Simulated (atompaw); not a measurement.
# Nd: pseudopotential generation

System: neodymium (Nd, Z = 60), core [Kr] 4d10, reference valence 4f4 5s2 5p6 5d0 6s1.5 6p0.5, valence charge 14.
Method: PAW (atompaw) potential, PBE, scalar-relativistic, made with atompaw 4.2.0.5.

**Results in brief**

- outcome: generated
- cutoffs needed: 80 Ry and 140 Ry (the cutoffs, on a coarse ladder, from which the occupation-weighted sum of valence levels, in a spherical-Bessel basis at the reference potential, stays within 10 and 1 mRy of its value at 400 Ry); ghost states and empty shells don't enter this sum
- ghost test: no ghost state below the valence levels in the s, p, d, f channels (spherical-Bessel basis up to 400 Ry, 20 bohr box)
- lowest eigenvalue of the overlap operator S in a Bessel basis (separate test): 0.013 (s channel)
- overlap eigenvalues printed by atompaw (projector basis): 0.0198, 0.0215, 1.74, 1.93, 12.2, 16.4, 20.8, 34.8
- share of each valence orbital outside the PAW sphere: 5s 1 %, 6s 83 %, 5p 4 %, 6p 95 %, 5d 47 %, 4f 3 %
- range over which the phases arctan(r u′/u) at the test radius agree within 0.05 rad (a looser test near the poles than one of phase shifts): s: up to about 4.8 Ry; p: up to about 0.9 Ry; d: over the whole range computed; f: over the whole range computed
- valence energy, all-electron and PAW: −536.8709 and −536.8710 Ry
- hardware: 1 CPU thread, shared host
- wall time: 38 s

**Notes**

The overlap operator is close to singular, which makes the set fragile in plane-wave runs.

**Input file**
```
Nd 60
GGA-PBE scalarrelativistic loggrid 2001 logderivrange -5 5 251
6 6 5 4 0 0
6 0 1.5
6 1 0.5
5 2 0
4 3 4
0 0 0
c
c
c
c
v
v
c
c
c
v
v
c
c
v
v
3
3.00 2.40 2.40 2.35
n
n
y
3.15
n
y
1.8
n
custom rrkj gramschmidtortho besselshape
bessel
2.55
2.35
2.15
3.00
3.00
3.00
1.30
1.30
```

The lines that ask for output files, and the closing END, are left off the end of the input.

Run as:
```bash
atompaw < Nd.input > Nd.log
```

**Log**
```
 Completed calculations for Nd (AE)

 Exchange-correlation type: GGA, Perdew-Burke-Ernzerhof

 Radial integration grid is logarithmic
 r0 =   1.1230283E-04 h =   6.7381698E-03   n =      2001 rmax =   8.0000000E+01

 Scalar relativistic calculation

 AEatom converged in  43 iterations
   nz     =  60.00
   delta  =       3.079121813159E-14

 All Electron Orbital energies:
  n  l      occupancy      energy
  1  0      2.0000000E+00 -3.1901638E+03
  2  0      2.0000000E+00 -5.1602245E+02
  3  0      2.0000000E+00 -1.1198706E+02
  4  0      2.0000000E+00 -2.2305390E+01
  5  0      2.0000000E+00 -3.0203546E+00
  6  0      1.5000000E+00 -2.8295715E-01
  2  1      6.0000000E+00 -4.6127396E+02
  3  1      6.0000000E+00 -9.4723577E+01
  4  1      6.0000000E+00 -1.6652484E+01
  5  1      6.0000000E+00 -1.6694101E+00
  6  1      5.0000000E-01 -1.1175220E-01
  3  2      1.0000000E+01 -7.0784812E+01
  4  2      1.0000000E+01 -8.6195829E+00
  5  2      0.0000000E+00 -1.7559106E-01
  4  3      4.0000000E+00 -1.7315589E-01

 Total energy
   Total                    :   -19247.88424879225568

 ---
 Completed calculations for Nd (SC)

 Exchange-correlation type: GGA, Perdew-Burke-Ernzerhof

 Radial integration grid is logarithmic
 r0 =   1.1230283E-04 h =   6.7381698E-03   n =      2001 rmax =   8.0000000E+01

 Scalar relativistic calculation

 SCatom converged in   4 iterations
   nz     =  60.00
   delta  =       1.035749281991E-13

 Valence Electron Orbital energies:
  n  l      occupancy      energy
   5  0      2.0000000E+00 -3.0203546E+00
   6  0      1.5000000E+00 -2.8295715E-01
   5  1      6.0000000E+00 -1.6694101E+00
   6  1      5.0000000E-01 -1.1175220E-01
   5  2      0.0000000E+00 -1.7559106E-01
   4  3      4.0000000E+00 -1.7315589E-01

 Total energy
   Total                    :   -19247.88424878838850
   Valence                  :     -536.87087307795309

 PAW parameters:
       lmax =            3
         rc =    3.0056744871783279
        irc =         1514
   rc_shape =    2.4064029749253479
    rc_vloc =    2.4064029749253479
    rc_core =    2.3582448358957802
   Vloc: truncated form - Vps(r)=A.sin(qr)/r for r<rc
   Projector type: RRKJ pseudization + Gram-Schmidt ortho.
   Bessel compensation charge shape zeroed at   2.4064E+00

 Number of basis functions     8
 No.   n  nodes  l      Energy         Cp coeff         Occ
  1    5    4    0   -0.3020355E+01  0.1000000E+01  0.2000000E+01
  2    6    5    0   -0.2829571E+00 -0.2264097E+01  0.1500000E+01
  3    5    3    1   -0.1669410E+01  0.1000000E+01  0.6000000E+01
  4    6    4    1   -0.1117522E+00  0.5477322E+00  0.5000000E+00
  5    5    2    2   -0.1755911E+00  0.1000000E+01  0.0000000E+00
  6  999    3    2    0.3150000E+01  0.2110112E+01  0.0000000E+00
  7    4    0    3   -0.1731559E+00  0.1000000E+01  0.4000000E+01
  8  999    1    3    0.1800000E+01  0.2586529E+00  0.0000000E+00

 Eigenvalues of overlap operator (in the basis of projectors):
    1        1.97909733E-02
    2        2.15261050E-02
    3        1.74393891E+00
    4        1.93008508E+00
    5        1.21774403E+01
    6        1.64009783E+01
    7        2.07863681E+01
    8        3.48153223E+01

 Orbital leakage outside PAW augmentation regions
   orb  is_core?  %out_of_sphere
   1 0    T           0.00
   2 0    T           0.00
   3 0    T           0.00
   4 0    T           0.00
   5 0    F           0.75
   6 0    F          83.34
   2 1    T           0.00
   3 1    T           0.00
   4 1    T           0.00
   5 1    F           3.60
   6 1    F          95.31
   3 2    T           0.00
   4 2    T           0.00
   5 2    F          46.74
   4 3    F           2.68

 Summary of PAW energies
   Total valence energy     :   -536.87100949431965
   Smooth energy            :     82.70353057916280
   One center               :   -619.57454007348247
   Smooth kinetic           :     52.03801026614731
   Vloc energy              :     31.43665810359087
   Smooth exch-corr         :    -15.22491730489558
   One-center xc            :   -428.98803527149511
```

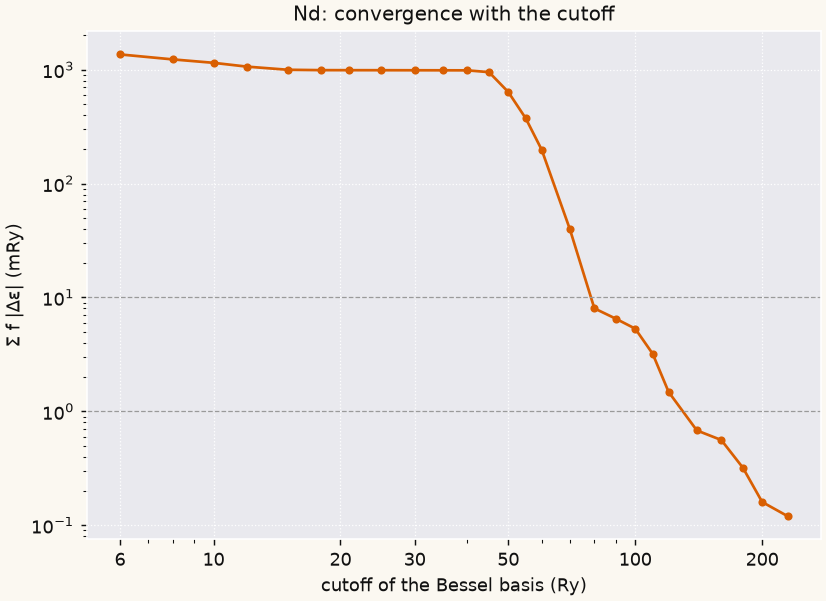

The pseudo-atom Hamiltonian at the reference potential is diagonalised in spherical Bessel functions (20 bohr box) up to the cutoff. Curve: occupation-weighted sum of the valence levels' distances from their values at 400 Ry.

- Error at 230 Ry: about 0.12 mRy.
- Cutoffs for 10 and 1 mRy in the occupation-weighted sum of levels: 80 Ry and 140 Ry, on the ladder of cutoffs that was run.

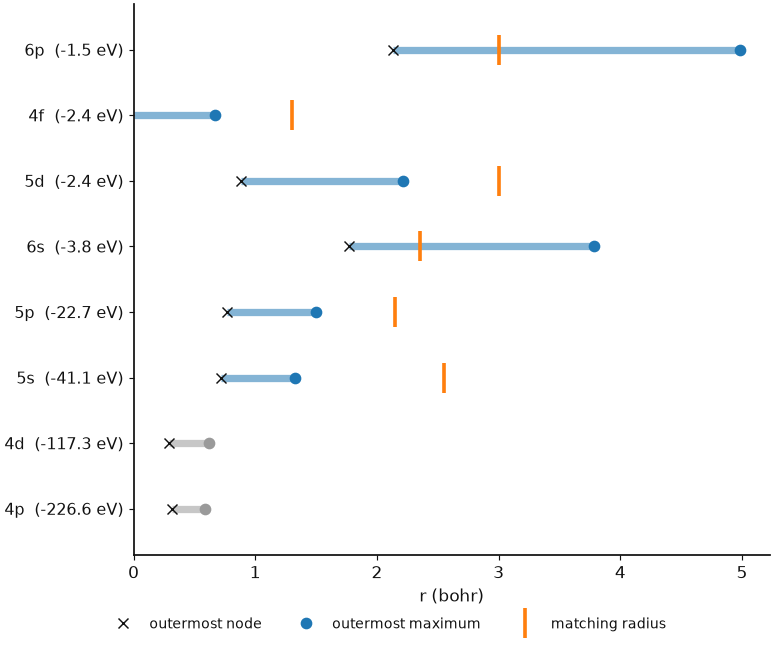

Outer shells of the all-electron reference atom: each bar runs from the outermost node (or the nucleus) to the outermost maximum of u(r); the tick is the radius chosen for the pseudo-wave. Shells without a tick have no pseudo-wave of their own. Levels, nodes and maxima are from ld1.x, scalar-relativistic.

- Radii against the shells: 5s: 2.55 bohr, outside the maximum; 5p: 2.15 bohr, outside the maximum; 6s: 2.35 bohr, between node and maximum; 5d: 3.00 bohr, outside the maximum; 4f: 1.30 bohr, outside the maximum; 6p: 3.00 bohr, between node and maximum.

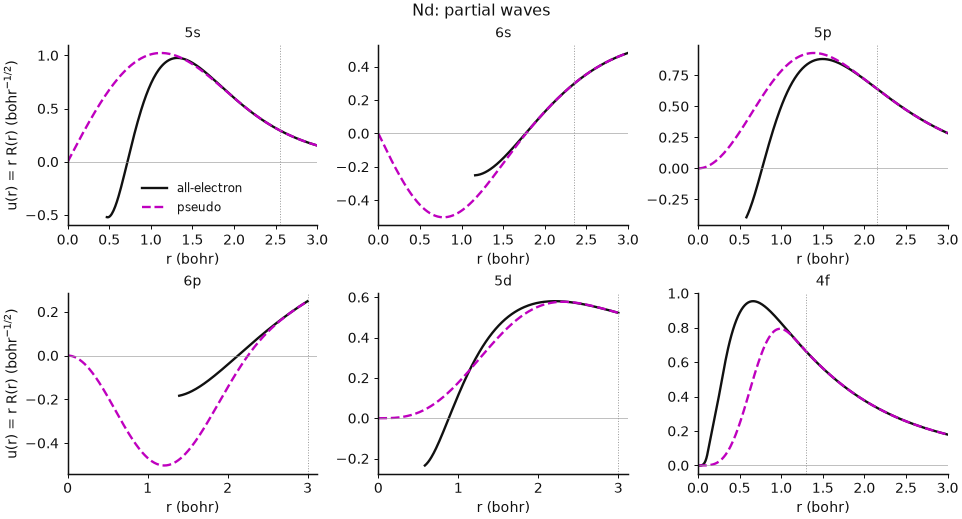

Partial waves u(r) = r R(r), all-electron (solid) and pseudo (dashed). Dotted lines mark the matching radii. The innermost oscillations of some all-electron curves aren't drawn. Pseudo-waves: 5s has no node; 6s has a node at about 1.8 bohr; 5p has no node; 6p has a node at about 2.3 bohr; 5d has no node; 4f has no node. A node in 6s and 6p is allowed, since a lower shell of the same l is also in the valence.
